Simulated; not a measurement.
# BClFH4NS: the cost of one run

Method: RKS PBE0/6-31G*.

## 1. Starting point

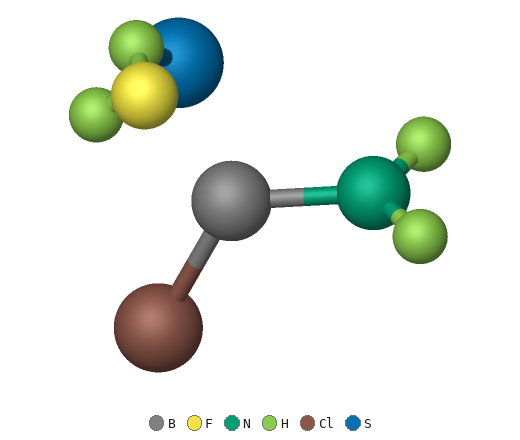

Start, viewed from a chosen angle; boron grey, fluorine yellow, nitrogen teal, hydrogen green, chlorine brown, sulfur blue.

Structure file:

```xyz
9

B     0.0000    0.0000    0.0000
F     0.0000    0.0000    1.6700
N     1.3423    0.0000   -0.7750
H     1.8089   -0.9179   -1.0268
H     1.7937    0.9179   -1.0532
Cl   -1.6108    0.0000   -0.9300
S    -0.2739    2.0601    0.6906
H    -1.5750    2.4834    0.3940
H    -0.1407    1.0582    1.6601
```

## 2. Pulling towards end A

Springs on the bonds that form and break draw the guess towards this end; the thresholds are loose.

Contents of input.yaml:

```yaml
crystal:
  periodic: [false, false, false]
  atoms:
    - { symbol: B, position_ang: [0.0, 0.0, 0.0] }
    - { symbol: F, position_ang: [0.0, 0.0, 1.67] }
    - { symbol: "N", position_ang: [1.3423, 0.0, -0.775] }
    - { symbol: H, position_ang: [1.8089, -0.9179, -1.0268] }
    - { symbol: H, position_ang: [1.7937, 0.9179, -1.0532] }
    - { symbol: Cl, position_ang: [-1.6108, 0.0, -0.93] }
    - { symbol: S, position_ang: [-0.2739, 2.0601, 0.6906] }
    - { symbol: H, position_ang: [-1.575, 2.4834, 0.394] }
    - { symbol: H, position_ang: [-0.1407, 1.0582, 1.6601] }
basis:
  gaussian: { orbitals: "6-31G*" }
hamiltonian:
  xc: pbe0
relax:
  f_tol: 0.15
  max_steps: 25
  restrain:
    - { distance: [0, 6], at: 3.09, k: 30.0 }
    - { distance: [8, 1], at: 2.12, k: 30.0 }
    - { distance: [0, 1], at: 1.32, k: 30.0 }
    - { distance: [8, 6], at: 1.4, k: 30.0 }
```

Command:

```bash
$ dft run input.yaml --threads 2 --pin off --max-ram 3072MiB --backend cpu --events-out ev --progress --plain --runs-dir out
```

**Question.** How long does this run take on 2 threads of Arm Neoverse V1, shared host, and how much memory does it need?

About 40 s, with a peak of 0.19 GiB.
